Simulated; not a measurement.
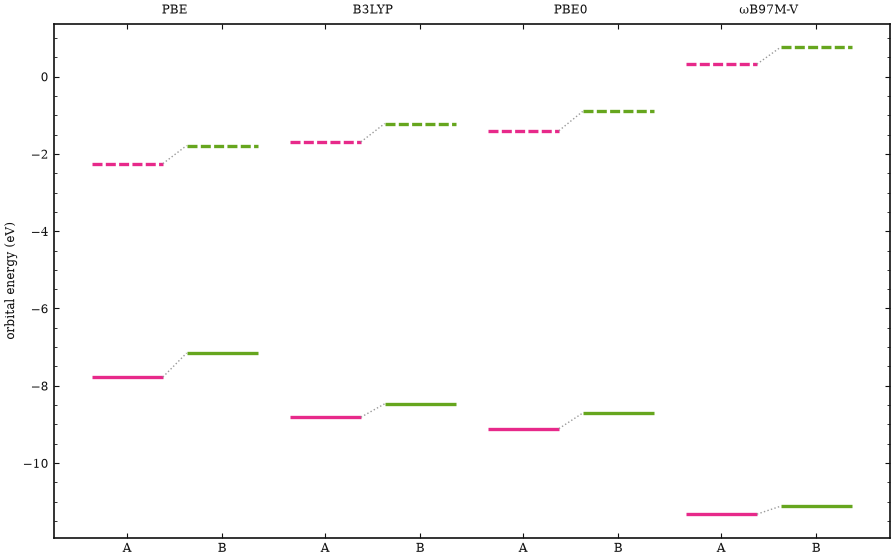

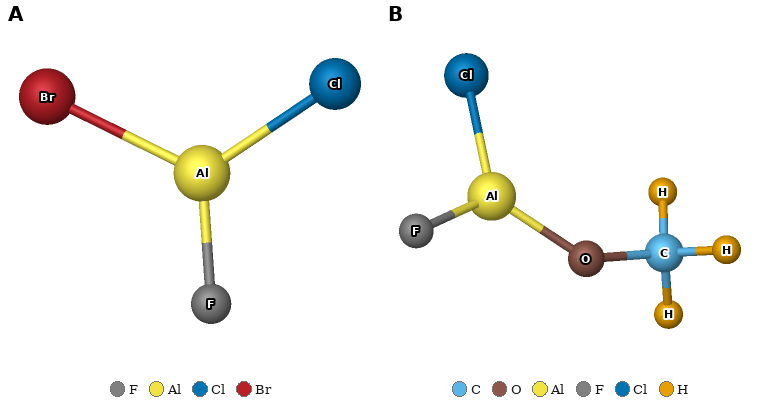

One change: A, AlBrClF (SMILES [F][Al]([Cl])[Br]), becomes B, CH₃AlClFO (SMILES C[O][Al]([F])[Cl]). Br on Al is replaced by CH₃O (bound through O). HOMO (solid) and LUMO (dashed) computed in def2-TZVPP at PBE0-D4/def2-TZVP geometries, both minima by their frequencies, gas phase. Empty levels above zero depend strongly on the basis.

Q: What does the change do to HOMO and LUMO?

A: PBE: the HOMO rises by 0.62 eV, the LUMO rises by 0.47 eV, and the separation goes from 5.52 to 5.37 eV. B3LYP: the HOMO rises by 0.35 eV, the LUMO rises by 0.48 eV, and the separation goes from 7.12 to 7.25 eV. PBE0: the HOMO rises by 0.40 eV, the LUMO rises by 0.50 eV, and the separation goes from 7.71 to 7.80 eV. ωB97M-V: the HOMO rises by 0.21 eV, the LUMO rises by 0.44 eV, and the separation goes from 11.64 to 11.88 eV.

Q: Do the functionals agree on the effect?

A: They agree on the direction for both levels; the HOMO shift lies between 0.21 and 0.62 eV and the LUMO shift between 0.44 and 0.50 eV, while the separations themselves differ by up to 6.5 eV between functionals.

Note: one conformer of each flexible molecule.
